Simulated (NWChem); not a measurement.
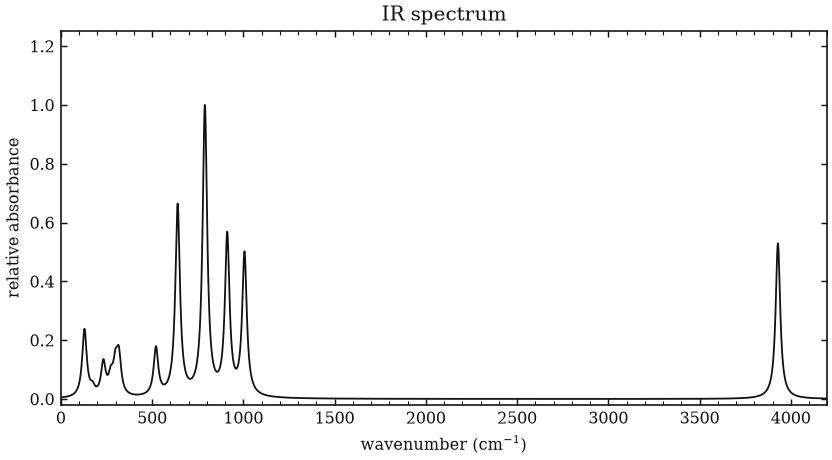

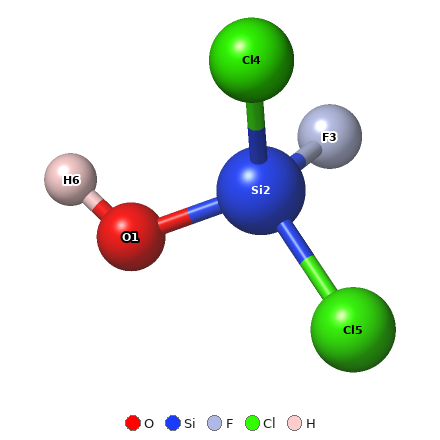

Infrared spectrum of SiHOCl₂F, SMILES O[Si](F)(Cl)Cl. Unscaled harmonic wavenumbers and double-harmonic intensities, PBE0/def2-SVP in NWChem 7.3.0, at a geometry relaxed at this level, isolated molecule. Lorentzian lines of 30 cm⁻¹ full width. Close modes add up in the curve.

**Which is the highest mode?**

3929.4 cm⁻¹ (158.1 km/mol).

**Which lines are the most intense?**

789.2 cm⁻¹ (293.2 km/mol), 640.0 cm⁻¹ (193.6 km/mol) and 911.7 cm⁻¹ (161.4 km/mol).

Caveats: double-zeta basis.

Time and hardware: a run of the NWChem calculation behind this (6 atoms in its input) took 3.2 min of wall time on one thread of Intel Xeon at 2.6 GHz (Ice Lake). The host was shared with other jobs, which can slow a run.
